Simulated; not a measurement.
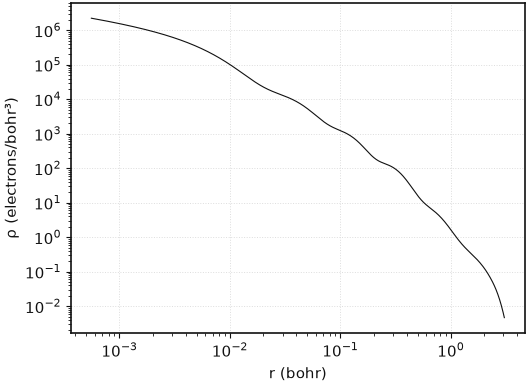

The Th²⁺ ion; electrons: [Rn] 5f1 6d1 (high spin). It sits in a hard spherical wall of radius 3.5 bohr. Method: scalar-relativistic Kohn-Sham, PBE, spin-polarised, spherical densities, finite nucleus; computed with the in-house radial solver.

The plot shows the electron density ρ(r) on a logarithmic scale.

> Describe it and give its main numbers.

The density falls from 2.2×10⁶ electrons/bohr³ at the inner end (r = 0.00056 bohr). The steps in the slope mark the shells; the radial density has its minima at 0.018, 0.077 and 0.22 bohr. The wall forces the density to zero at its radius.

Cost: the run behind this needed 0.37 s of wall time on one thread of Intel Xeon Platinum 8488C. The host was shared, so the time is rough.
